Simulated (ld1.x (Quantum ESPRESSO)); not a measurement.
**Si: pseudopotential generation**

System: silicon (Si, Z = 14), core [Ne], reference valence 3s2 3p1 (an ion of charge +1), valence charge 4.
Method: ultrasoft potential, PBEsol, scalar-relativistic, made with ld1.x (Quantum ESPRESSO) 7.5.

## The input
```
 &input
   title='Si', zed=14., rel=1, dft='PBESOL', iswitch=3,
   config='[Ne] 3s2 3p1 3d-2',
   nld=3, rlderiv=2.60, eminld=-3.0, emaxld=5.0, deld=0.02
 /
 &inputp
   pseudotype=3, tm=.true., lloc=-1, rcloc=1.40,
   nlcc=.true.,
   file_pseudopw='Si.UPF', file_wfcaegen='ae.wfc', file_wfcncgen='nc.wfc', file_beta='beta', file_chi='chi', file_wfcusgen='us.wfc'
 /
6
3S  1  0   2.00   0.00  1.25  1.40  0.0
3S  1  0   0.00  -0.85  1.25  1.40  0.0
3P  2  1   1.00   0.00  1.85  2.40  0.0
3P  2  1   0.00   3.75  1.85  2.40  0.0
3D  3  2  -2.00   0.35  1.70  2.15  0.0
3D  3  2  -2.00   0.80  1.70  2.15  0.0
 &test
   configts(1)='3s2 3p1'
 /
```

Command:
```bash
ld1.x < Si.in > Si.out
```

## Log
```
     Program LD1 v.7.5
     --------------------------- All-electron run ----------------------------

     Si
     scalar relativistic calculation

     atomic number is 14.00
     dft =PBESOL   lsd =0 sic =0 latt =0  beta=0.20 tr2=1.0E-14
     Exchange-correlation= PBESOL
                           (   1   4  10   8   0   0   0)
     mesh =1141 r(mesh) = 100.57892 a.u. xmin = -7.00 dx = 0.01250
     1 Ry =  13.60569312 eV, c = 137.03599908

     n l     nl                  e(Ry)          e(Ha)          e(eV)
     1 0     1S 1( 2.00)      -131.7101       -65.8551     -1792.0076
     2 0     2S 1( 2.00)       -10.9234        -5.4617      -148.6200
     2 1     2P 1( 6.00)        -7.7124        -3.8562      -104.9319
     3 0     3S 1( 2.00)        -1.3955        -0.6978       -18.9868
     3 1     3P 1( 1.00)        -0.8545        -0.4273       -11.6266

     final scf error:  6.5E-15 reached in  25 iterations

     Etot =    -578.030952 Ry,    -289.015476 Ha,   -7864.511747 eV

     Ekin =     579.369612 Ry,     289.684806 Ha,    7882.725148 eV
     Encl =   -1372.604473 Ry,    -686.302237 Ha,  -18675.235243 eV
     Eh   =     254.926804 Ry,     127.463402 Ha,    3468.455858 eV
     Exc  =     -39.722894 Ry,     -19.861447 Ha,    -540.457509 eV

     normalization and overlap integrals

     s(1S/1S) =  1.000000  <r> =   0.1114  <r2> =    0.0167  r(max) =   0.0723
     s(2S/2S) =  1.000000  <r> =   0.5686  <r2> =    0.3864  r(max) =   0.4543
     s(2P/2P) =  1.000000  <r> =   0.5376  <r2> =    0.3648  r(max) =   0.3861
     s(3S/3S) =  1.000000  <r> =   2.0586  <r2> =    4.8869  r(max) =   1.7523
     s(3P/3P) =  1.000000  <r> =   2.4533  <r2> =    7.0485  r(max) =   2.0359

     ------------------------ End of All-electron run ------------------------

     --------------------- Generating US pseudopotential ---------------------

      Generating local potential from pseudized AE potential:
      Matching radius rcloc =   1.4000

      Local pseudo, rcloc= 1.399 Estimated cut-off energy=    11.75 Ry

      Computing core charge for nlcc:

       r > 1.13 : true rho core
       r < 1.13 : rho core = a sin(br)/r    a=   2.79  b=   2.40

      Integrated core pseudo-charge :   1.67

      Wfc   3S  rcut= 1.235  Using Troullier-Martins method
      Wfc-us  3S rcutus= 1.399  Estimated cut-off energy=    61.22 Ry

      Wfc   3S  rcut= 1.235  Using Troullier-Martins method
      Wfc-us  3S rcutus= 1.399  Estimated cut-off energy=    21.50 Ry

      Wfc   3P  rcut= 1.842  Using Troullier-Martins method
      Wfc-us  3P rcutus= 2.425  Estimated cut-off energy=    13.13 Ry

      Wfc   3P  rcut= 1.842  Using Troullier-Martins method
      Wfc-us  3P rcutus= 2.425  Estimated cut-off energy=    12.21 Ry

      Wfc   3D  rcut= 1.709  Using Troullier-Martins method
      Wfc-us  3D rcutus= 2.140  Estimated cut-off energy=    24.57 Ry

      Wfc   3D  rcut= 1.709  Using Troullier-Martins method
      Wfc-us  3D rcutus= 2.140  Estimated cut-off energy=    25.69 Ry

       Warning: n=1, l=0 expected 0 nodes, found 1
       Setting wfc to zero for this iteration
       (This warning will only be printed once per wavefunction)

       Zero norm: self consistency problem; state:  1 (l=  0, j=0.0)

     ------------------- End of pseudopotential generation -------------------

     --------------------------- All-electron run ----------------------------

     Si
     scalar relativistic calculation

     atomic number is 14.00
     dft =PBESOL   lsd =0 sic =0 latt =0  beta=0.20 tr2=1.0E-14
     Exchange-correlation= PBESOL
                           (   1   4  10   8   0   0   0)
     mesh =1141 r(mesh) = 100.57892 a.u. xmin = -7.00 dx = 0.01250
     1 Ry =  13.60569312 eV, c = 137.03599908

     n l     nl                  e(Ry)          e(Ha)          e(eV)
     1 0     1S 1( 2.00)      -131.7101       -65.8551     -1792.0076
     2 0     2S 1( 2.00)       -10.9234        -5.4617      -148.6200
     2 1     2P 1( 6.00)        -7.7124        -3.8562      -104.9319
     3 0     3S 1( 2.00)        -1.3955        -0.6978       -18.9868
     3 1     3P 1( 1.00)        -0.8545        -0.4273       -11.6266

     final scf error:  6.5E-15 reached in  25 iterations

     Etot =    -578.030952 Ry,    -289.015476 Ha,   -7864.511747 eV

     Ekin =     579.369612 Ry,     289.684806 Ha,    7882.725148 eV
     Encl =   -1372.604473 Ry,    -686.302237 Ha,  -18675.235243 eV
     Eh   =     254.926804 Ry,     127.463402 Ha,    3468.455858 eV
     Exc  =     -39.722894 Ry,     -19.861447 Ha,    -540.457509 eV

     normalization and overlap integrals

     s(1S/1S) =  1.000000  <r> =   0.1114  <r2> =    0.0167  r(max) =   0.0723
     s(2S/2S) =  1.000000  <r> =   0.5686  <r2> =    0.3864  r(max) =   0.4543
     s(2P/2P) =  1.000000  <r> =   0.5376  <r2> =    0.3648  r(max) =   0.3861
     s(3S/3S) =  1.000000  <r> =   2.0586  <r2> =    4.8869  r(max) =   1.7523
     s(3P/3P) =  1.000000  <r> =   2.4533  <r2> =    7.0485  r(max) =   2.0359

     ------------------------ End of All-electron run ------------------------

     Computing logarithmic derivative in   2.59792
       Zero norm: self consistency problem; state:  1 (l=  0, j=0.0)
       Zero norm: self consistency problem; state:  1 (l=  0, j=0.0)
       Zero norm: self consistency problem; state:  1 (l=  0, j=0.0)

 %%%%%%%%%%%%%%%%%%%%%%%%%%%%%%%%%%%%%%%%%%%%%%%%%%%%%%%%%%%%%%%%%%%%%%%%%%%%%%
     Error in routine chargeps (1):
     negative rho
 %%%%%%%%%%%%%%%%%%%%%%%%%%%%%%%%%%%%%%%%%%%%%%%%%%%%%%%%%%%%%%%%%%%%%%%%%%%%%%

     stopping ...
```

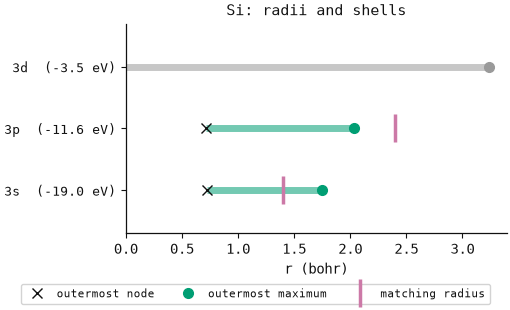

*Outer shells of the all-electron reference atom: each bar runs from the outermost node (or the nucleus) to the outermost maximum of u(r); the tick is the radius chosen for the pseudo-wave. Shells without a tick have no pseudo-wave of their own. Levels, nodes and maxima are from ld1.x, scalar-relativistic.*

- Radii against the shells: 3s: 1.40 bohr, between node and maximum; 3p: 2.40 bohr, outside the maximum.

## Outcome

- outcome: ended with an error
- hardware: 1 CPU thread, shared host

## Diagnosis

The generator stopped with the message “chargeps: negative rho”. In words: the spherical valence density built from the smooth waves and the augmentation charge turned negative at some radius.

The run behind this lasted 0.49 s of wall time on one thread (processor not recorded).
